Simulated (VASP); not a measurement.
# CuPd2F under several levels and settings, part 2 of 4

Several runs on CuPd2F, each with its own level, job or cell. The cell is generated by rule, not measured, and may not be a known phase.

VASP 6.6.1, plane waves and PAW; the level of theory is named at each step.

Still holding for the runs below: This run has no spin polarisation, although Cu can carry a moment. The k-mesh is coarse for a metal.

So far, pressure (GPa): step 2 (rough relaxation of the start cell) 0.221.

## Step 3: Second relaxation

Level of this step: PBE, no spin polarisation; plane waves and PAW (Cu, Pd, F); invented cell (VASP).

A relaxation keeps the plane waves of the cell it began with, so it is repeated from the new cell, on a basis made for it. The mesh changes with the cell too.

Input file INCAR:

```
SYSTEM = CuPd2F
PREC = Normal
ENCUT = 520
EDIFF = 1E-05
NELM = 60
ISMEAR = -1
SIGMA = 0.05
LREAL = .FALSE.
ALGO = Fast
GGA = PE
NBANDS = 25
LORBIT = 11
LWAVE = .FALSE.
LCHARG = .FALSE.
KPAR = 2
IBRION = 2
NSW = 40
ISIF = 3
EDIFFG = -0.04
```

Input file POSCAR:

```
CuPd2F
1.0
    4.3225470844      0.0000000000      0.0000000000
   -2.1612735422      3.7434355861      0.0000000000
    0.0000000000      0.0000000000      3.7668491375
Cu Pd F
1 2 1
Direct
    0.0000000000      0.0000000000      0.5000000000
    0.3333333300      0.6666666700      0.0000000000
    0.6666666700      0.3333333300      0.0000000000
    0.0000000000      0.0000000000      0.0000000000
```

Input file KPOINTS:

```
Automatic mesh
0
Gamma
4 4 4
0 0 0
```

Potentials, in the order of the species: Cu, Pd and F (PBE family, release 64).

Started as:

```bash
mpirun -np 2 vasp_std
```

What it wrote:

```text
[... set-up lines as in an earlier step ...]
 entering main loop
       N       E                     dE             d eps       ncg     rms          rms(c)
DAV:   1     0.305506523863E+03    0.30551E+03   -0.18038E+04   600   0.184E+03
DAV:   2     0.779025914108E+01   -0.29772E+03   -0.28052E+03   635   0.385E+02
DAV:   3    -0.164059388721E+02   -0.24196E+02   -0.23327E+02   728   0.115E+02
DAV:   4    -0.170652357007E+02   -0.65930E+00   -0.65147E+00   702   0.180E+01
DAV:   5    -0.170816633144E+02   -0.16428E-01   -0.16426E-01   787   0.288E+00    0.190E+01
RMM:   6    -0.263059611765E+02   -0.92243E+01   -0.60133E+01   694   0.859E+01    0.190E+01
RMM:   7    -0.162655803062E+02    0.10040E+02   -0.20527E+01   608   0.556E+01    0.841E+00
RMM:   8    -0.149411172539E+02    0.13245E+01   -0.33612E+00   634   0.237E+01    0.405E+00
RMM:   9    -0.148567835345E+02    0.84334E-01   -0.15389E+00   651   0.127E+01    0.541E+00
RMM:  10    -0.148411850678E+02    0.15598E-01   -0.52085E-01   622   0.105E+01    0.232E+00
RMM:  11    -0.147959940927E+02    0.45191E-01   -0.47578E-02   669   0.152E+00    0.176E+00
RMM:  12    -0.147681749086E+02    0.27819E-01   -0.20630E-02   694   0.953E-01    0.123E+00
RMM:  13    -0.147504881915E+02    0.17687E-01   -0.19137E-02   705   0.105E+00    0.589E-01
RMM:  14    -0.147489930974E+02    0.14951E-02   -0.31843E-03   681   0.348E-01    0.491E-01
RMM:  15    -0.147476002935E+02    0.13928E-02   -0.14885E-02   756   0.124E+00    0.392E-01
RMM:  16    -0.147459578321E+02    0.16425E-02   -0.14962E-03   622   0.446E-01    0.370E-02
RMM:  17    -0.147459362205E+02    0.21612E-04   -0.29301E-04   568   0.109E-01    0.461E-02
RMM:  18    -0.147459197577E+02    0.16463E-04   -0.89079E-05   491   0.103E-01    0.190E-02
RMM:  19    -0.147459274584E+02   -0.77007E-05   -0.41654E-05   452   0.428E-02
   1 F= -.14745927E+02 E0= -.14733703E+02  d E =-.147459E+02
 curvature:   0.00 expect dE= 0.000E+00 dE for cont linesearch  0.000E+00
 trial: gam= 0.00000 g(F)=  0.504E-43 g(S)=  0.854E+00 ort = 0.000E+00 (trialstep = 0.100E+01)
 search vector abs. value=  0.854E+00
 bond charge predicted
       N       E                     dE             d eps       ncg     rms          rms(c)
DAV:   1    -0.295523512362E+02   -0.14806E+02   -0.26971E+02   713   0.254E+02    0.294E+01
RMM:   2    -0.149170115714E+02    0.14635E+02   -0.48580E+01   641   0.787E+01    0.718E+00
RMM:   3    -0.154946083847E+02   -0.57760E+00   -0.80896E+00   625   0.294E+01    0.885E+00
RMM:   4    -0.151911882455E+02    0.30342E+00   -0.14232E+00   636   0.137E+01    0.681E+00
RMM:   5    -0.150128679745E+02    0.17832E+00   -0.61191E-01   648   0.702E+00    0.325E+00
RMM:   6    -0.150726858387E+02   -0.59818E-01   -0.27734E-01   664   0.496E+00    0.507E+00
RMM:   7    -0.149874535126E+02    0.85232E-01   -0.92689E-02   648   0.304E+00    0.893E-01
RMM:   8    -0.149819288714E+02    0.55246E-02   -0.41470E-02   646   0.161E+00    0.148E+00
RMM:   9    -0.149670954611E+02    0.14833E-01   -0.10685E-02   663   0.964E-01    0.347E-01
RMM:  10    -0.149665644573E+02    0.53100E-03   -0.20417E-03   684   0.370E-01    0.439E-01
RMM:  11    -0.149655592601E+02    0.10052E-02   -0.70179E-04   653   0.226E-01    0.167E-01
RMM:  12    -0.149653618591E+02    0.19740E-03   -0.43365E-04   682   0.151E-01    0.111E-01
RMM:  13    -0.149653163333E+02    0.45526E-04   -0.81647E-05   551   0.982E-02    0.794E-02
RMM:  14    -0.149652734192E+02    0.42914E-04   -0.51440E-05   463   0.457E-02    0.182E-02
RMM:  15    -0.149652713081E+02    0.21112E-05   -0.19129E-05   397   0.461E-02
   2 F= -.14965271E+02 E0= -.14942576E+02  d E =-.219344E+00
[... from here on, the cycles between the ionic steps are left out ...]
   3 F= -.15004555E+02 E0= -.14985740E+02  d E =-.258627E+00
   4 F= -.15004011E+02 E0= -.14984459E+02  d E =-.258083E+00
   5 F= -.15004590E+02 E0= -.14985341E+02  d E =-.258662E+00
   6 F= -.15017575E+02 E0= -.14996618E+02  d E =-.129849E-01
   7 F= -.15020340E+02 E0= -.14998261E+02  d E =-.157499E-01
   8 F= -.15020353E+02 E0= -.14997989E+02  d E =-.157635E-01
   9 F= -.15020396E+02 E0= -.14998253E+02  d E =-.158060E-01
 curvature:  -0.46 expect dE=-0.444E-03 dE for cont linesearch -0.249E-04
 ZBRENT: bisectioning
 opt :   1.5592  next Energy=   -15.020434 (dE=-0.158E-01)
 bond charge predicted
       N       E                     dE             d eps       ncg     rms          rms(c)
DAV:   1    -0.150206388166E+02   -0.23633E-03   -0.71139E-03   609   0.649E-01    0.127E-01
RMM:   2    -0.150212976630E+02   -0.65885E-03   -0.10888E-03   610   0.312E-01    0.328E-01
RMM:   3    -0.150205160347E+02    0.78163E-03   -0.94990E-04   596   0.432E-01    0.971E-02
RMM:   4    -0.150204075737E+02    0.10846E-03   -0.13567E-04   571   0.160E-01    0.485E-02
RMM:   5    -0.150203837708E+02    0.23803E-04   -0.47915E-05   491   0.717E-02    0.159E-02
RMM:   6    -0.150203817975E+02    0.19733E-05   -0.13289E-05   335   0.413E-02
  10 F= -.15020382E+02 E0= -.14998295E+02  d E =-.157919E-01
 curvature:  -0.72 expect dE=-0.254E-03 dE for cont linesearch -0.249E-06
 trial: gam= 0.04202 g(F)=  0.426E-43 g(S)=  0.356E-03 ort =-0.813E-04 (trialstep = 0.107E+01)
 search vector abs. value=  0.383E-03
 reached required accuracy - stopping structural energy minimisation
```

Elapsed: 31 s, on 2 MPI ranks of Intel Xeon Platinum 8259CL at 2.50GHz (Skylake/Cascade Lake), shared host; peak memory 0.28 GiB; 61 s of CPU time.

Parts of OUTCAR (step 3):

```text
  LATTYP: Found a hexagonal cell.
 ALAT       =     4.3225470844
 C/A-ratio  =     0.8714420142

The static configuration has the point symmetry D_6h.

 Found     12 irreducible k-points:

   k-points           NKPTS =     12   k-points in BZ     NKDIM =     12   number of bands    NBANDS=     25

   dimension x,y,z NGX =    24 NGY =   24 NGZ =   24
   dimension x,y,z NGXF=    48 NGYF=   48 NGZF=   48

   ENCUT  =  520.0 eV  38.22 Ry    6.18 a.u.   8.04  8.04  7.00*2*pi/ulx,y,z

   NELECT =      38.0000    total number of electrons

 E-fermi :   4.5285

 k-point     1 :       0.0000    0.0000    0.0000
  band No.  band energies     occupation
    ...
     16       3.7328      2.00000
     17       3.7623      2.00000
     18       3.7624      2.00000
     19       4.2326      1.99463
     20       4.2326      1.99463
     21      10.9517      0.00000
     22      10.9517      0.00000
     23      11.0374      0.00000
     24      11.9009      0.00000
     25      12.0856      0.00000

 k-point     2 :       0.2500    0.0000    0.0000
  band No.  band energies     occupation
    ...
     16       3.7320      2.00000
     17       3.8291      2.00000
     18       3.9465      1.99998
     19       4.0290      1.99991
     20       4.2501      1.99239
     21       7.8258      0.00000
     22       9.4256      0.00000
     23      10.4216      0.00000
     24      12.7412      0.00000
     25      13.8571      0.00000

  Total        0.1121013      0.1121013      0.0661380      0.0000000      0.0000000      0.0000000
  in kB        2.6604486      2.6604486      1.5696213      0.0000000      0.0000000      0.0000000
  external PRESSURE =       2.2968395 kB  Pullay stress =       0.0000000 kB

  energy-cutoff  :      520.00
  volume of cell :       67.51
      direct lattice vectors                 reciprocal lattice vectors
     4.564765608  0.000000000  0.000000000     0.219069299  0.126479718 -0.000000000
    -2.282382804  3.953202981  0.000000000     0.000000000  0.252959437 -0.000000000
    -0.000000000  0.000000000  3.741096210     0.000000000 -0.000000000  0.267301332

 POSITION                                       TOTAL-FORCE (eV/Angst)
 -----------------------------------------------------------------------------------
     -0.00000      0.00000      1.87055        -0.000000     -0.000000      0.000000
     -0.00000      2.63547      0.00000         0.000000     -0.000000     -0.000000
      2.28238      1.31773      0.00000         0.000000      0.000000      0.000000
      0.00000      0.00000      0.00000        -0.000000     -0.000000      0.000000
 -----------------------------------------------------------------------------------
    total drift:                                0.000000     -0.000000      0.000000

  FREE ENERGIE OF THE ION-ELECTRON SYSTEM (eV)
  ---------------------------------------------------
  free  energy   TOTEN  =       -15.0203817975 eV

  energy  without entropy=      -14.9762074989  energy(sigma->0) =      -14.99829465

 total charge
# of ion       s       p       d       tot
------------------------------------------
    1        0.320   0.222   9.274   9.816
    2        0.362   0.204   8.597   9.162
    3        0.362   0.204   8.597   9.162
    4        1.759   4.320   0.000   6.079
--------------------------------------------------
tot          2.802   4.950  26.467  34.219

[... 2 parts as in an earlier step ...]

[... 7 further parts left out ...]
```

Relaxation path:

```tsv
step	energy less that of the first step (eV)	largest force (eV/Å)	pressure (GPa)	volume (Å³)
1	0.0000	0.0000	11.77	60.95
2	-0.2193	0.0000	-3.84	71.32
3	-0.2586	0.0000	0.10	67.84
4	-0.2581	0.0000	-1.14	68.46
5	-0.2587	0.0000	-0.63	68.22
6	-0.2716	0.0000	-0.36	67.79
7	-0.2744	0.0000	-0.34	67.53
8	-0.2744	0.0000	0.36	67.45
9	-0.2745	0.0000	0.39	67.49
10	-0.2745	0.0000	0.23	67.51
```

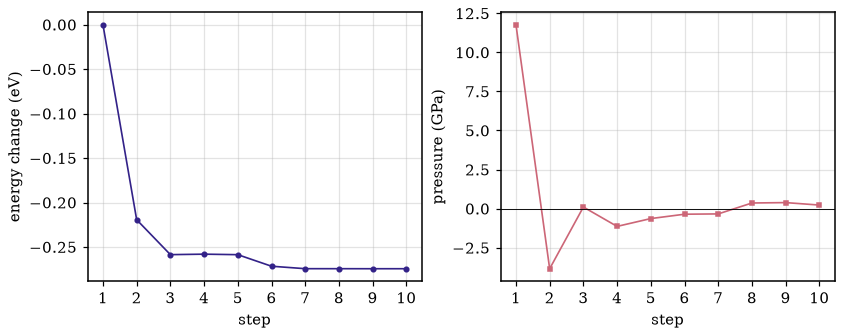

Energy and pressure along the relaxation.

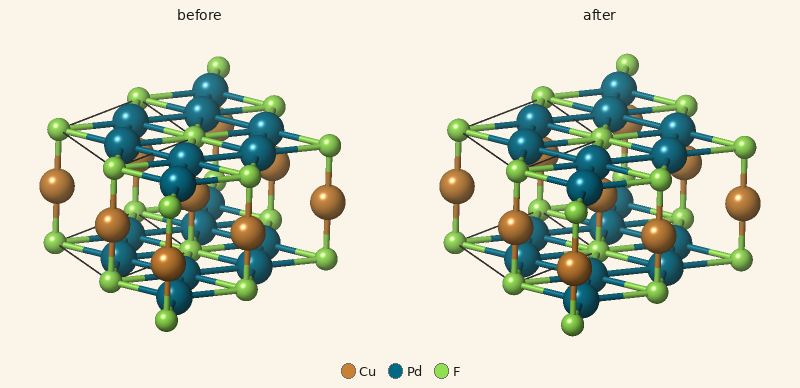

The structure before and after the relaxation, drawn at the same scale.

```tsv
conventional cell, symmetrised	before	after	change
a (Å)	4.323	4.565	+5.6 %
b (Å)	4.323	4.565	+5.6 %
c (Å)	3.767	3.741	-0.7 %
volume (Å³/atom)	15.24	16.88	+10.8 %
```

Final coordinates:

```xyz
4
Lattice="4.5648 0.0000 0.0000 -2.2824 3.9532 0.0000 0.0000 0.0000 3.7411" Properties=species:S:1:pos:R:3 pbc="T T T"
Cu    0.0000    0.0000    1.8705
Pd    0.0000    2.6355    0.0000
Pd    2.2824    1.3177    0.0000
F     0.0000    0.0000    0.0000
```

Numbers from this step:

* irreducible k-points: 12
* free energy (TOTEN): -15.02 eV
* energy at zero smearing: -15.00 eV
* Fermi energy: 4.529 eV
* pressure: 0.2297 GPa
* SCF cycles over all ionic steps: 100

It ends with forces that vanish by symmetry and a pressure of 0.23 GPa.

## Step 4: Reference run

A single point writes out density, ELF and potential.

Input file INCAR:

```
SYSTEM = CuPd2F
PREC = Accurate
ENCUT = 520
EDIFF = 1E-06
NELM = 100
ISMEAR = -1
SIGMA = 0.05
LREAL = .FALSE.
ALGO = Normal
GGA = PE
NBANDS = 25
LORBIT = 11
LWAVE = .FALSE.
LCHARG = .TRUE.
ISIF = 2
LELF = .TRUE.
LVHAR = .TRUE.
```

Input file POSCAR:

```
CuPd2F
1.0
    4.5647656083      0.0000000000      0.0000000000
   -2.2823828042      3.9532029814      0.0000000000
    0.0000000000      0.0000000000      3.7410962095
Cu Pd F
1 2 1
Direct
    0.0000000000      0.0000000000      0.5000000000
    0.3333333300      0.6666666700      0.0000000000
    0.6666666700      0.3333333300      0.0000000000
    0.0000000000      0.0000000000      0.0000000000
```

Input file KPOINTS:

```
Automatic mesh
0
Gamma
7 7 7
0 0 0
```

Started as:

```bash
mpirun -np 2 vasp_std
```

What it wrote:

```text
[banner, memory and clock lines left out]
running    2 mpi-ranks, on    1 nodes
 distrk:  each k-point on    2 cores,    1 groups
 distr:  one band on    1 cores,    2 groups

 POSCAR found type information on POSCAR CuPdF
 POSCAR found :  3 types and       4 ions
 LDA part: xc-table for (Slater+PW92), standard interpolation
|                                                                             |
|           W    W    AA    RRRRR   N    N  II  N    N   GGGG   !!!           |
|           W    W   A  A   R    R  NN   N  II  NN   N  G    G  !!!           |
|           W    W  A    A  R    R  N N  N  II  N N  N  G       !!!           |
|           W WW W  AAAAAA  RRRRR   N  N N  II  N  N N  G  GGG   !            |
|           WW  WW  A    A  R   R   N   NN  II  N   NN  G    G                |
|           W    W  A    A  R    R  N    N  II  N    N   GGGG   !!!           |
|                                                                             |
|     The number of bands has been changed from the values supplied in        |
|     The orbitals not found in the WAVECAR file will be initialized with     |
|     random numbers, which is usually adequate. For correlated               |
|     calculations, however, you should redo the groundstate calculation.     |
|     I found NBANDS = 25. Now, NBANDS = 26.                                  |
|                                                                             |

 POSCAR, INCAR and KPOINTS ok, starting setup
 FFT: planning ... GRIDC
 FFT: planning ... GRID_SOFT
 FFT: planning ... GRID
 WAVECAR not read
 entering main loop
       N       E                     dE             d eps       ncg     rms          rms(c)
DAV:   1     0.296769743422E+03    0.29677E+03   -0.17947E+04  1680   0.171E+03
DAV:   2     0.891999046108E+01   -0.28785E+03   -0.27021E+03  1738   0.363E+02
DAV:   3    -0.167775544178E+02   -0.25698E+02   -0.24456E+02  1970   0.112E+02
DAV:   4    -0.175870105797E+02   -0.80946E+00   -0.80341E+00  1918   0.193E+01
DAV:   5    -0.176075791641E+02   -0.20569E-01   -0.20566E-01  2054   0.312E+00    0.180E+01
DAV:   6    -0.270663689093E+02   -0.94588E+01   -0.88785E+01  1852   0.209E+02    0.184E+01
DAV:   7    -0.168119747959E+02    0.10254E+02   -0.18381E+01  2232   0.760E+01    0.880E+00
DAV:   8    -0.153301665883E+02    0.14818E+01   -0.27920E+00  2010   0.471E+01    0.450E+00
DAV:   9    -0.153510307955E+02   -0.20864E-01   -0.25295E+00  2054   0.603E+01    0.712E+00
DAV:  10    -0.150593410333E+02    0.29169E+00   -0.23987E+00  2214   0.290E+01    0.993E-01
DAV:  11    -0.150707642856E+02   -0.11423E-01   -0.14216E-01  2350   0.113E+01    0.179E+00
DAV:  12    -0.150251257098E+02    0.45639E-01   -0.88390E-02  2056   0.125E+01    0.166E-01
DAV:  13    -0.150246901262E+02    0.43558E-03   -0.60290E-03  2308   0.745E-01    0.177E-01
DAV:  14    -0.150242871481E+02    0.40298E-03   -0.52370E-04  2290   0.468E-01    0.606E-02
DAV:  15    -0.150242421257E+02    0.45022E-04   -0.26291E-04  2530   0.470E-01    0.484E-02
DAV:  16    -0.150242494264E+02   -0.73007E-05   -0.20412E-04  2350   0.373E-01    0.542E-02
DAV:  17    -0.150242240316E+02    0.25395E-04   -0.60445E-05  2004   0.232E-01    0.519E-03
DAV:  18    -0.150242223074E+02    0.17242E-05   -0.21230E-06  1016   0.226E-02    0.233E-03
DAV:  19    -0.150242224337E+02   -0.12628E-06   -0.49459E-07   868   0.789E-03
   1 F= -.15024222E+02 E0= -.15001822E+02  d E =-.448015E-01
```

Elapsed: 30 s, on 2 MPI ranks; peak memory 0.33 GiB.

OUTCAR, selected parts (step 4):

```text
  LATTYP: Found a hexagonal cell.
 ALAT       =     4.5647656083
 C/A-ratio  =     0.8195593225

The static configuration has the point symmetry D_6h.

 Found     32 irreducible k-points:

   k-points           NKPTS =     32   k-points in BZ     NKDIM =     32   number of bands    NBANDS=     26

   dimension x,y,z NGX =    36 NGY =   36 NGZ =   28
   dimension x,y,z NGXF=    72 NGYF=   72 NGZF=   56

   ENCUT  =  520.0 eV  38.22 Ry    6.18 a.u.   8.49  8.49  6.96*2*pi/ulx,y,z

   NELECT =      38.0000    total number of electrons

 E-fermi :   4.5300

 k-point     1 :       0.0000    0.0000    0.0000
  band No.  band energies     occupation
    ...
     16       3.7637      2.00000
     17       3.8286      2.00000
     18       3.8286      2.00000
     19       4.2621      1.99062
     20       4.2621      1.99062
     21      10.9651      0.00000
     22      10.9651      0.00000
     23      11.0128      0.00000
     24      11.9041      0.00000
     25      12.0685      0.00000
    ...

 k-point     2 :       0.1429    0.0000    0.0000
  band No.  band energies     occupation
    ...
     16       3.7630      2.00000
     17       3.7699      2.00000
     18       3.9393      1.99999
     19       4.1527      1.99894
     20       4.2717      1.98866
     21       9.2658      0.00000
     22      10.1295      0.00000
     23      10.7135      0.00000
     24      12.1907      0.00000
     25      13.0298      0.00000
    ...

  Total        0.3709388      0.3709388     -0.3187976     -0.0000000     -0.0000000      0.0000000
  in kB        8.8033173      8.8033174     -7.5658737     -0.0000000     -0.0000000      0.0000000
  external PRESSURE =       3.3469203 kB  Pullay stress =       0.0000000 kB

  energy-cutoff  :      520.00
  volume of cell :       67.51
      direct lattice vectors                 reciprocal lattice vectors
     4.564765608  0.000000000  0.000000000     0.219069299  0.126479718  0.000000000
    -2.282382804  3.953202981  0.000000000     0.000000000  0.252959437  0.000000000
     0.000000000  0.000000000  3.741096210     0.000000000  0.000000000  0.267301332

 POSITION                                       TOTAL-FORCE (eV/Angst)
 -----------------------------------------------------------------------------------
      0.00000      0.00000      1.87055         0.000000      0.000000      0.000000
     -0.00000      2.63547      0.00000        -0.000000     -0.000000     -0.000000
      2.28238      1.31773      0.00000        -0.000000      0.000000      0.000000
      0.00000      0.00000      0.00000         0.000000      0.000000      0.000000
 -----------------------------------------------------------------------------------
    total drift:                                0.000000      0.000000     -0.000000

  FREE ENERGIE OF THE ION-ELECTRON SYSTEM (eV)
  ---------------------------------------------------
  free  energy   TOTEN  =       -15.0242224337 eV

  energy  without entropy=      -14.9794208953  energy(sigma->0) =      -15.00182166

 total charge
# of ion       s       p       d       tot
------------------------------------------
    1        0.318   0.223   9.265   9.806
    2        0.358   0.204   8.609   9.170
    3        0.358   0.204   8.609   9.170
    4        1.753   4.320   0.000   6.072
--------------------------------------------------
tot          2.787   4.950  26.482  34.219

[... 1 part as in an earlier step ...]

[... 7 further parts left out ...]
```

This step gave:

```yaml
scf_cycles: 19
bands: 26
irreducible_k_points: 32
fermi_energy: 4.53 eV
pressure: 0.3347 GPa
```

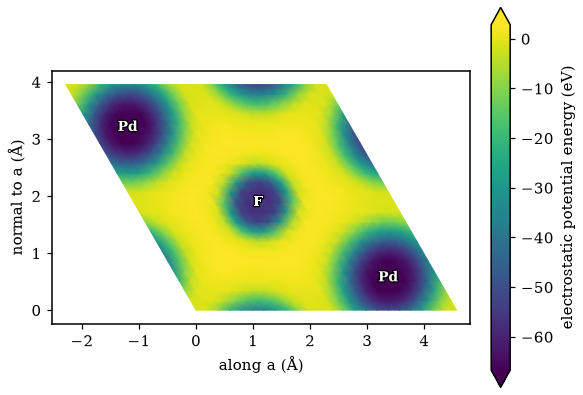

Electrostatic potential energy in the ab plane at fractional z = 0.000, with atoms of Pd and F within 0.2 Å of it. With pseudopotentials it is smooth inside the atoms' cores, unlike the true potential. The map starts off the cell's origin, so that atoms lie inside it.

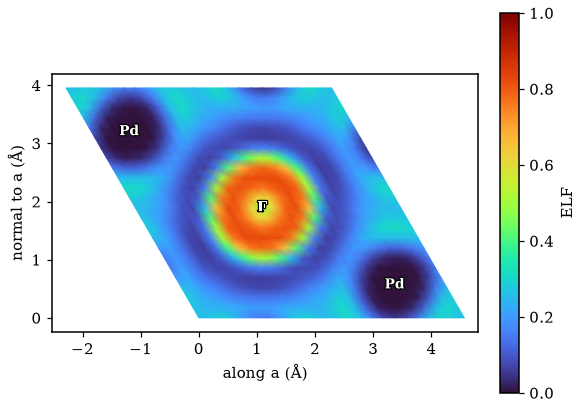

ELF in the ab plane at fractional z = 0.000, with atoms of Pd and F within 0.2 Å of it. It is the smooth field of the valence electrons, not physical close to the nuclei. The map starts off the cell's origin, so that atoms lie inside it.

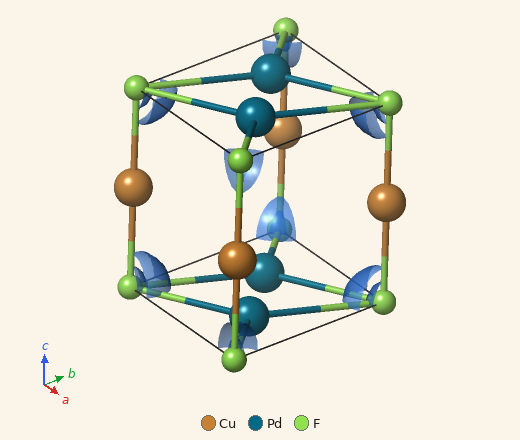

Surface of ELF = 0.74.

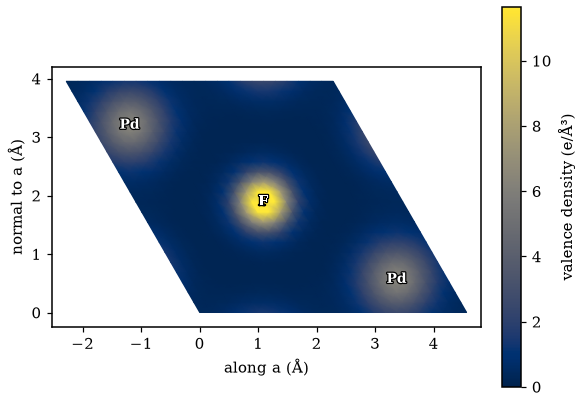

Valence density in the ab plane at fractional z = 0.000, with atoms of Pd and F within 0.2 Å of it. It is the smooth field of the valence electrons, not physical close to the nuclei. The map starts off the cell's origin, so that atoms lie inside it.

In this run the pressure is 0.33 GPa, with stress components up to 0.88 GPa and forces up to 0.000 eV/Å, so either the cell is not fully relaxed at these settings or the loop stopped before the stress settled.

[end of part 2 of 4]

[Lines on the potential files, build, host, timing and source positions are cut from VASP's logs without a mark.]

[Logs are printed without paths, hosts, clocks, repeated set-up lines and the standing remarks that a program may print on its own settings, such as how far it seeks lower states.]

[Hosts, paths, dates, database ids (printed as entryN), source tags and the programs' standing remarks are cut or masked in the printed files.]

[A measured line is paired with the nearest computed mode of its activity, which favours agreement.]

[In band tables of VASP the shares of atoms and orbitals are scaled to a sum of 1 inside the atoms' spheres.]
